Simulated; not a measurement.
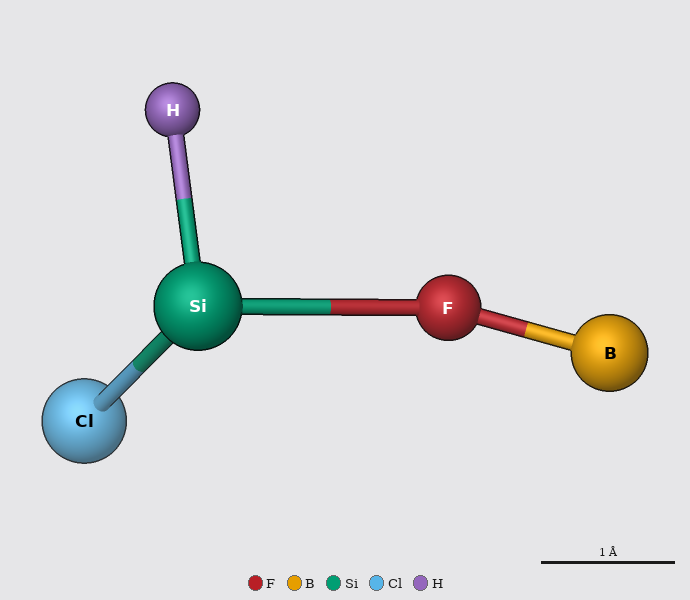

The picture shows the input geometry.

Input file:

```yaml
crystal:
  periodic: [false, false, false]
  atoms:
    - {symbol: F, position_ang: [0.182096, -0.833968, 0.698199]}
    - {symbol: B, position_ang: [0.117333, -1.784034, 1.528003]}
    - {symbol: Si, position_ang: [-0.079027, 0.981455, 0.004678]}
    - {symbol: Cl, position_ang: [-1.467728, 0.579754, -1.529018]}
    - {symbol: H, position_ang: [1.247336, 1.056793, -0.701861]}
basis:
  gaussian: {orbitals: def2-SVP}
hamiltonian: {xc: pbe, dispersion: d4}
relax: {f_tol: 0.03, max_steps: 250}
```

It was started with:

```sh
dft run in.yaml --threads 2 --pin off --events-out ev --progress --plain --max-ram 4352MiB
```

What the program printed (its end):

```
751 factors; their error is unknown
mean field -23786.19109485 eV, -874.1263998765 hartree, gradient 9.2e-6 eV, S^2 0.000000; 1 other end points of the search recorded, 0 dependent functions left out
the calculation of the forces begins
reference -23786.19112848 eV, -874.1264011122 hartree; 23, 23 occupied and 46, 46 virtual orbitals, 751 factors
Total energy: -23786.29332532 eV, -874.1301567768 hartree
Atom 0 at     0.308024    -1.262409     0.910773 Å, force    -0.005107    -0.025587     0.025705 eV/Å
Atom 1 at     0.150768    -2.165141     1.808161 Å, force     0.003073     0.025074    -0.028023 eV/Å
Atom 2 at    -0.182689     1.531448    -0.168392 Å, force    -0.002746    -0.003772    -0.018136 eV/Å
Atom 3 at    -1.428031     0.757053    -1.686917 Å, force     0.017719     0.002814     0.018572 eV/Å
Atom 4 at     1.151936     1.139048    -0.863624 Å, force    -0.012940     0.001470     0.001882 eV/Å
Dipole moment:     0.179070     0.155872    -0.038283 e Å
```

Cost: the run behind this (5 atoms in its input) needed 14 s on 2 threads of Arm Neoverse N1. The host was shared with other jobs. The program was a development build.
